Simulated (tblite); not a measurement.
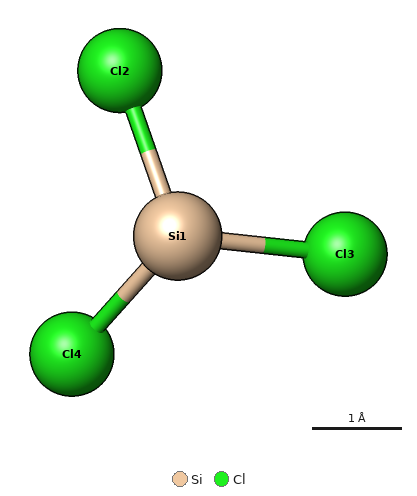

The structure (ball-and-stick view, seen at an oblique angle; atoms are numbered from 1 in the order of the input).

## Frequency calculation of SiCl3

System: SiCl3, multiplicity 2.
Method: GFN2-xTB harmonic vibrations, gas phase (tblite 0.8.0).

The input
```
{"job": {"kind": "ir", "xc": "GFN2-xTB", "basis": "xTB"}, "charge": 0, "multiplicity": 2}
Si     0.780341     0.282862    -0.163370
Cl     1.581313    -0.758473    -1.704897
Cl     0.723783     2.253109    -0.629108
Cl     1.903343     0.008207     1.499728
```

The first line tells a small driver script what to run in tblite; the rest is the geometry in Å.

Hardware: 1 CPU thread, shared host.

Command:
```bash
OMP_NUM_THREADS=1 python <driver script> task.json out
```

What the program printed
```
mode    cm-1     km/mol
  1     130.1      4.96
  2     130.1      4.97
  3     202.3      7.35
  4     416.8      4.63
  5     498.9     65.61
  6     499.0     65.64
ZPE 11.229  H(298)-E 28.121  G(298)-E -69.041 kJ/mol  S 325.88 J/(mol K)
```

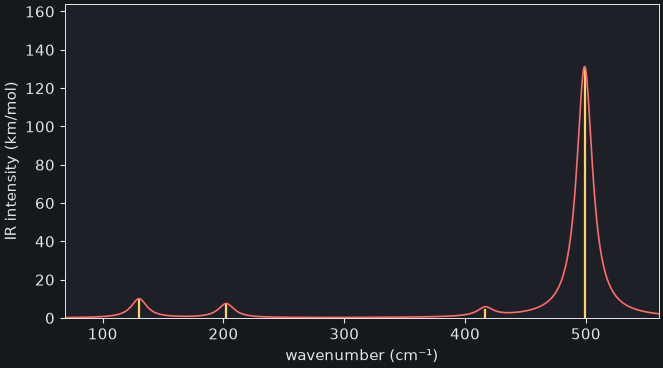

Harmonic infrared spectrum, unscaled: sticks (degenerate modes added up, dark ones marked on the axis) with a Lorentzian envelope of 16 cm⁻¹ full width, scaled to the tallest stick. 6 modes from 130 to 499 cm⁻¹, none imaginary. The strongest line is at 499 cm⁻¹ (131 km/mol). All modes, in cm⁻¹ (km/mol): 130 (5.0), 130 (5.0), 202 (7.3), 417 (4.6), 499 (66), 499 (66).

Summary

| quantity | value |
| --- | --- |
| outcome | converged |
| total energy | −420.3721 eV |
| zero-point energy | 2.6840 kcal/mol |
| peak memory | 0.48 GiB |

Timing: the GFN2-xTB harmonic vibrations run behind this (4 atoms in its input) took 0.12 s on one thread of Arm Neoverse V2. The machine was shared with other jobs, which can slow a run.
